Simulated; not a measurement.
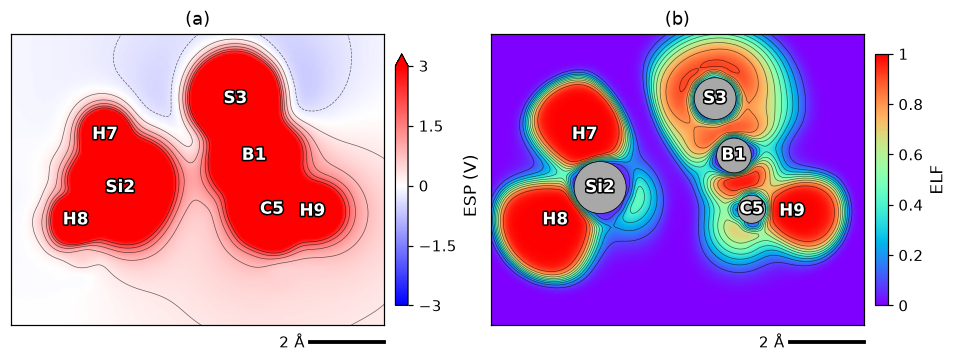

Figure. CH3BS···SiH4. (a) molecular electrostatic potential; (b) electron localisation function on the plane of atoms H7, Si2 and H8. Grey discs cover the atomic cores in the ELF map.

The product side of a reaction path; geometry: PBE0-D4/def2-TZVP.

All numbers below come from an electronic-structure code, RKS PBE0-D4/def2-TZVPP.

```tsv
atom	x (Å)	y (Å)	z (Å)
B	-1.4271	0.5748	-0.7700
Si	1.9845	-0.7231	-0.1789
S	-1.0307	0.5232	-2.3287
H	1.6550	0.6592	0.2538
C	-1.7981	0.6220	0.7066
H	0.8263	-1.6108	0.0981
H	2.3034	-0.7401	-1.6259
H	3.1562	-1.2041	0.5994
H	-2.8221	0.9798	0.8412
H	-1.7208	-0.3725	1.1541
H	-1.1266	1.2917	1.2504
```

Read the bonding off the picture.

Answer. Atoms in the plane: B, Si, S, C and H. Si2···B1 (3.70 Å): the ELF dips to about 0 between them: a non-bonded, intermolecular contact. C–B (1.52 Å): the ELF peaks at about 0.95 between the atoms: localised, covalent bonding. B–S (1.61 Å): the ELF peaks at about 0.90 between the atoms (a covalent bond). C–H (1.09 Å): the ELF climbs to about 1 towards the hydrogen, as it does in any bond to H; a covalent bond by its length. Si–H (1.48 Å): the ELF climbs to about 1 towards the hydrogen. The ELF also peaks beside S3, away from the bonds: lone-pair regions. Outside the dense part of the complex the potential is most negative (−0.6 V) near S3.

Run time: the PBE0-D4/def2-TZVPP run behind this (11 atoms in its input) took 1.4 s of wall time on 4 threads of AMD EPYC 9R45. Launch command: `dft run in.yaml --threads 4 --pin off --events-out ev --progress --plain --max-ram 9574MiB`. The host was shared, and the program was a development build.
